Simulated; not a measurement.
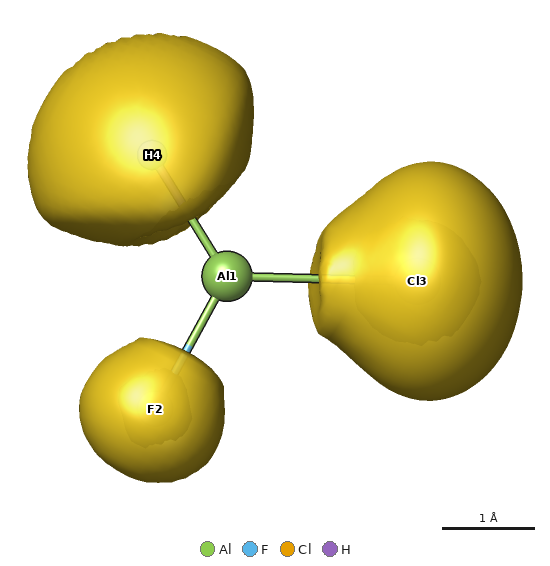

Figure 1: AlClFH. Isosurface of the ELF at 0.75 (yellow), seen across its widest extent. Only the valence region is drawn (cores and ρ < 0.01 e/Å³ removed).

All numbers below come from an electronic-structure code, RKS B3LYP-D4/def2-SVP.

The calculation's input:

```
crystal:
  periodic: [false, false, false]
  atoms:
    - { symbol: Al, position_ang: [0.0, 0.0, 0.0] }
    - { symbol: F, position_ang: [0.0, 0.0, 1.69] }
    - { symbol: Cl, position_ang: [1.9312, 0.0, -1.115] }
    - { symbol: H, position_ang: [-1.351, 0.0, -0.78] }
basis:
  gaussian: { orbitals: def2-SVP }
hamiltonian:
  xc: b3lyp
  dispersion: d4
relax:
  f_tol: 0.02
  max_steps: 40
output:
  orbitals: {}
```

Launched as:

```sh
dft run input.yaml --threads 1 --pin off --max-ram 2048MiB --backend cpu --events-out ev --progress --plain --runs-dir out
```

The fields are those of the run's last geometry, not of the input's.

**Identify the bonds, lone pairs and shells in this picture.**

The surface consists of one region around a hydrogen nucleus, one region on Cl in which the atom's valence shell and bonds are merged and one region wrapped around F (its valence shell).

Values along some short contacts:
Al–F (1.66 Å): the ELF peaks at about 0.85 in the valence shell of F, 0.6 Å from its nucleus, and is about 0.25 at the midpoint. Al–Cl (2.09 Å): the ELF peaks at about 0.85 in the valence shell of Cl, 0.9 Å from its nucleus, and is about 0.80 at the midpoint.

Cost: the B3LYP-D4/def2-SVP relaxation behind this (4 atoms in its input) took 9.4 s on one thread of Arm Neoverse V1, with a peak memory of 0.12 GiB. The host was shared with other jobs. The program was a development build.
